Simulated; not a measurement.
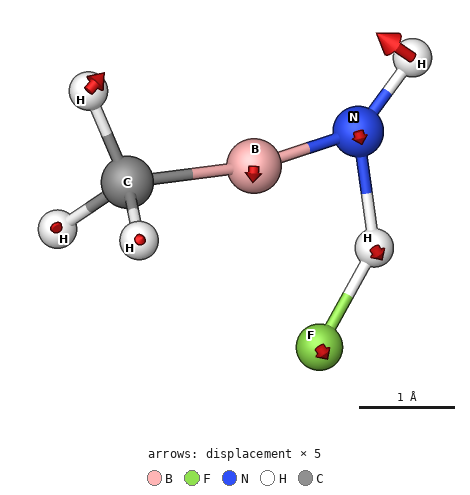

This is a constrained relaxation of CH5BFN. The starting structure is drawn; red arrows show the displacements, 5 times their true length. The two geometries are superimposed by the best rigid fit.

Style: ball-and-stick. Shown at a tilt.

The reaction that was planned forms F2–H4 and breaks B1–F2, N3–H4 (atoms numbered from 1 in input order).

Theory: RKS PBE0-D4/def2-SVP. Set-up: held fixed: the distance between atoms 2 (F) and 4 (H), the distance between atoms 1 (B) and 2 (F), the distance between atoms 3 (N) and 4 (H), counting from 1; force threshold 0.04 eV/Å; at most 150 steps.

**What happened in the run?**

An H atom moves most after the best rigid fit: 0.11 Å. Largest moves by element: H 0.11 Å, B 0.04 Å, F 0.03 Å, N 0.03 Å, C 0.01 Å. Near-neighbour distances that change, for instance: B–N 1.297 → 1.311 Å, C–H 1.087 → 1.100 Å, H–N 0.998 → 1.007 Å, B–C 1.534 → 1.527 Å. Bond angles that change, for instance: B–N–H 144.9° → 137.7°, H–N–H 130.1° → 137.1°. After 5 geometry steps the energy has fallen by 0.72 kcal/mol. Largest force component left free by the constraints: 0.72 eV/Å at the start, 0.012 eV/Å at the end. The run took 12 s on 2 threads of Arm Neoverse V1, on a shared host.
